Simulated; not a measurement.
## Single-point calculation of TaCuS2 (part 1 of 3)

System: TaCuS2 (R-3m, 8 atoms in the cell).
Method: DFT PBE+U+J, scalar-relativistic, plane waves, PAW, U = 4 eV, J = 0.9 eV on Ta atom 2 d; U = 4 eV, J = 0.9 eV on Ta atom 6 d, spin-polarised.

The structure was built on a prototype by a generator; it need not be a known phase. It belongs to a series of runs on one base structure; here: from atoms, default search. Figures and captions count atoms from 1; the log counts them from 0 in places.

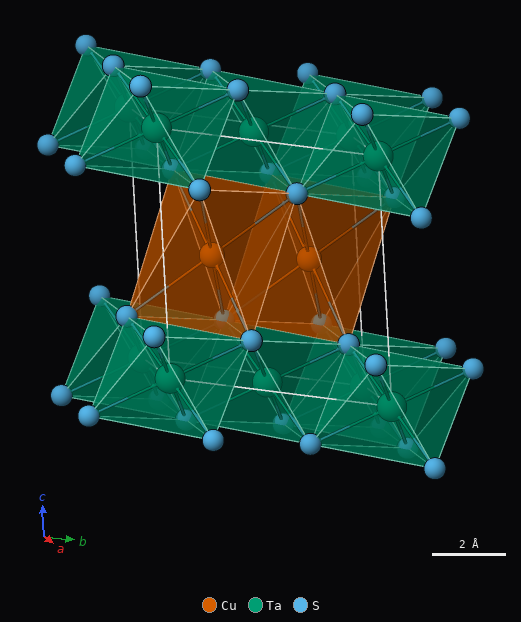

The input geometry (polyhedral view of the reduced cell, seen slightly off an axis; polyhedra are completed across the faces of the cell). An atom can appear more than once, as a periodic image.

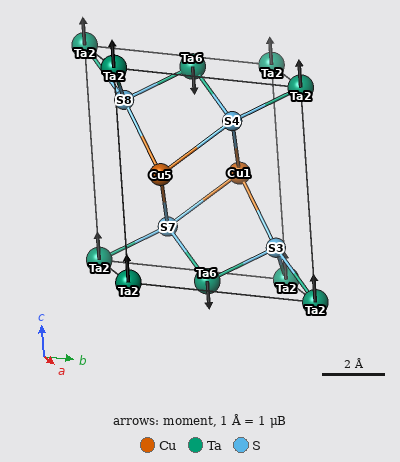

Magnetic moments of the sites as black arrows (ball-and-stick view of the reduced cell, seen slightly off an axis; atoms are numbered from 1 in the order of the input); small moments hardly show. The run is collinear, so the axis drawn is arbitrary. Site moments: Ta2 (0.94 μB); Ta6 (−0.94 μB). They are counted near the atoms and needn't add up to the moment of the cell.

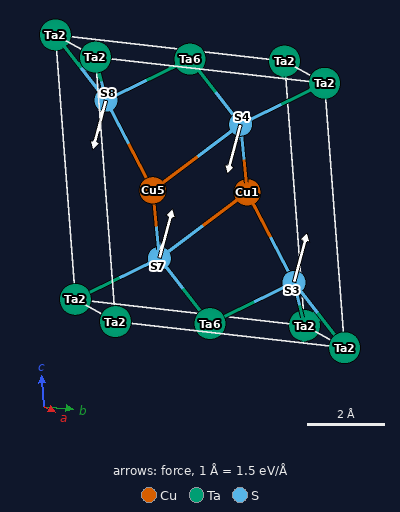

Forces on the atoms as white arrows (ball-and-stick view of the reduced cell, seen slightly off an axis; atoms are numbered from 1 in the order of the input). The largest act on all 4 S atoms (2.07 eV/Å). The geometry is not a stationary point of this energy.

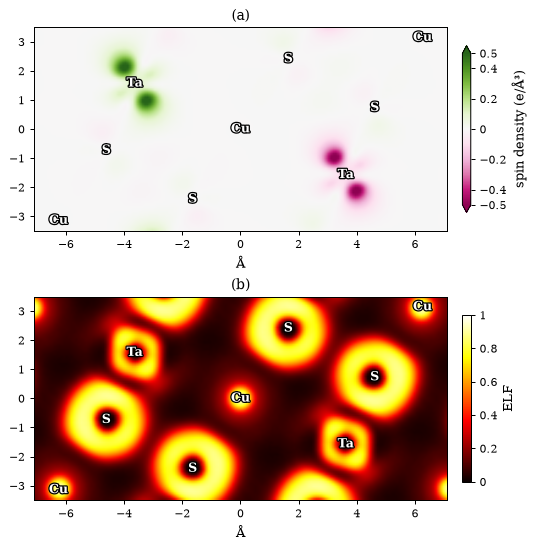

(a) spin density (up minus down); (b) ELF on the (010) plane of the conventional cell of the magnetic structure. Ta–S (2.51 Å): the ELF is about 0.35 at the midpoint. Cu–S (2.92 Å): the ELF peaks at about 0.85 in the valence shell of S, 0.8 Å from its nucleus, and drops to about 0.10 between the two atoms. The strong features right at Cu and Ta lie inside the PAW spheres (semicore, d or f shells) and say nothing about bonding. The cell of the calculation (8 atoms) carries 0.0 μB net. The fields are those of the smooth PAW valence density.

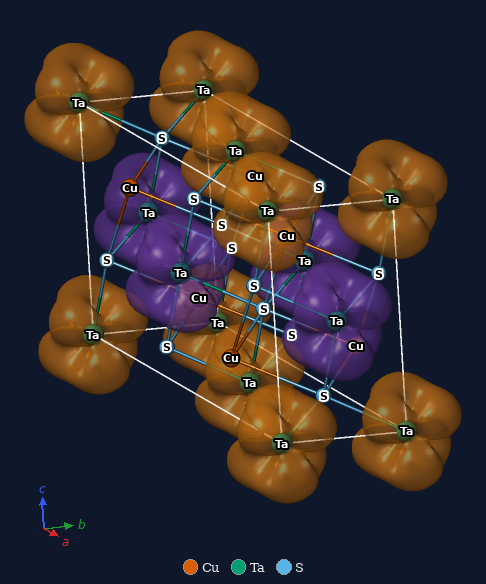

Isosurfaces of the spin density (up minus down) at +0.04 (orange) and −0.04 e/Å³ (purple), seen slightly off an axis. Sticks mark near contacts. The outline is the cell set on symmetry axes of the magnetic structure. The cell of the calculation (8 atoms) carries 0.0 μB net.

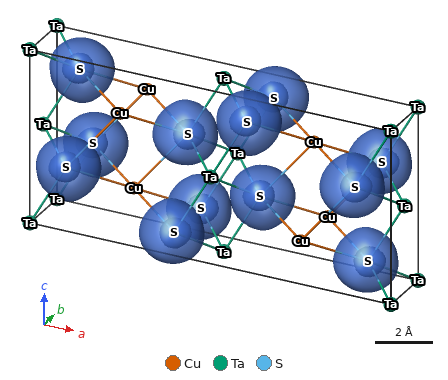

Isosurface of the electron localisation function at 0.7 (blue), seen slightly off an axis. Only the valence region is drawn (cores and ρ < 0.01 e/Å³ removed). Sticks mark near contacts. The outline is the cell set on symmetry axes of the magnetic structure. Values along the shortest contacts: Ta–S (2.51 Å): the ELF is about 0.35 at the midpoint. Cu–S (2.92 Å): the ELF peaks at about 0.85 in the valence shell of S, 0.8 Å from its nucleus, and drops to about 0.10 between the two atoms.

These pictures come from the run below.

**Input**
```yaml
crystal:
  lattice:
    - [1.83799371, 1.06116616, 6.67261853]
    - [-1.83799371, 1.06116616, 6.67261853]
    - [0.0, -4.24466464, 13.34523706]
  atoms:
    - { symbol: Cu, position: [0.5, 0.5, 0.25] }
    - { symbol: Ta, position: [0.0, 0.0, 0.0], spin: 2.0 }
    - { symbol: S, position: [0.2667, 0.2667, 0.13335] }
    - { symbol: S, position: [0.7333, 0.7333, 0.36665] }
    - { symbol: Cu, position: [0.5, 0.5, 0.75] }
    - { symbol: Ta, position: [0.0, 0.0, 0.5], spin: -2.0 }
    - { symbol: S, position: [0.2667, 0.2667, 0.63335] }
    - { symbol: S, position: [0.7333, 0.7333, 0.86665] }
basis:
  ecutwfc: 420
  ecutrho_ratio: 4
kpoints:
  mp_grid: { grid: [6, 6, 3] }
hamiltonian:
  xc: pbe
  hubbard:
    sites:
      - { site: 1, l: d, u: 4.0, j: 0.9 }
      - { site: 5, l: d, u: 4.0, j: 0.9 }
scf:
  occupations: { method: gaussian, width: 0.05 }
output:
  forces: true
  stress: true
  eigenvalues: true
  populations: true
  hubbard: { sites: [{ site: 1, l: d }, { site: 5, l: d }] }
  write_density: true
  write_potential: true
  elf: true
  volumetric_format: npy
magnetization:
  spin_polarized: true
```

Launched with:
```bash
dft run input.yaml --threads 4 --pin off --max-ram 6144MiB --backend cpu --events-out ev --progress --plain --runs-dir out
```

**Output**
```
Cu: projections on atomic orbitals take those of the free atom [Ne] 3s2 3p6 3d10 4s1, of charge +0.00 (hamiltonian.pseudopotentials.projection_atoms); the dataset's partial waves leave at most 2.0e-6 of an orbital's norm unspanned inside its sphere
Ta: projections on atomic orbitals take those of the free atom [Kr 4d10 4f14] 5s2 5p6 5d3 6s2, of charge +0.00 (hamiltonian.pseudopotentials.projection_atoms); the dataset's partial waves leave at most 6.0e-5 of an orbital's norm unspanned inside its sphere
S: projections on atomic orbitals take those of the free atom [Ne] 3s2 3p4, of charge +0.00 (hamiltonian.pseudopotentials.projection_atoms); the dataset's partial waves leave at most 1.6e-7 of an orbital's norm unspanned inside its sphere
Engine: dft, aarch64-unknown-linux-gnu
Pseudopotentials: kind: paw
Pseudopotential: Cu, paw, valence charge 19, recommended cutoff 420 eV (normal), Cu.paw
Pseudopotential: Ta, paw, valence charge 13, recommended cutoff 420 eV (normal), Ta.paw
Pseudopotential: S, paw, valence charge 6, recommended cutoff 420 eV (normal), S.paw
Functional definition: PBE
  parameter kappa = 0.804
  parameter beta = 0.06672455060314922
  exchange = pbe_x(kappa = kappa, mu = beta*pi^2/3)
  correlation = pbe_c(beta = beta)
Crystal: 8 atoms, lattice volume = 156.173 Å³
Basis set: ecut = 420 eV, 3063 PW (Γ), exchange–correlation on 96×96×192 points (8 copies of the dense FFT grid, shifted against one another)
Bands: 56, of which v1, the nominal top of the filled ones, is band 44 counted from 1 (43 counted from 0)
Symmetry: 4 space group operations
Space group: C2/m (ITA 12), of the structure as read, at distance tolerance 5.4e-5 Å
Magnetic group: BNS 12.63 (UNI 70), of the structure as read, at distance tolerance 5.4e-5 Å
k-points: 34 of 108
Non-local potential: Cu, projectors of the file, l = 0: 3, l = 1: 2, l = 2: 3, l = 3: 1
Non-local potential: Ta, projectors of the file, l = 0: 3, l = 1: 2, l = 2: 2, l = 3: 1
Non-local potential: S, projectors of the file, l = 0: 2, l = 1: 2, l = 2: 2
PAW form: soft (Blöchl's): semilocal exchange-correlation on the pseudo side does not see the compensation charge
PAW one-centre angular grid: Cu, 590 points (default); XC on 64 Gauss nodes
PAW one-centre angular grid: Ta, 590 points (default); XC on 64 Gauss nodes
PAW one-centre angular grid: S, 110 points (default); XC on 64 Gauss nodes
Initial density: superposition of atomic densities (chi_scale 0.1, normalization cell, long waves kept (reshape's long-wave potential 0.12 eV rms))
Starting moments: Σ|m| = 4 μB on 2 of 8 sites
Starting magnetic order: antiferromagnet; a translation exchanges its spin sublattices: spin-degenerate at every k-point
Initial wavefunctions: pseudopotential atomic-orbital guess
Functional: x = pbe(κ = 0.804, μ = 0.2195149727645171), c = pbe(β = 0.06672455060314922)
```

The run behind this (8 atoms in its input) needed 1.7 min of wall time on 4 threads of Arm Neoverse V1, with a peak memory of 2.8 GiB. The host was shared with other jobs. The program was a development build.
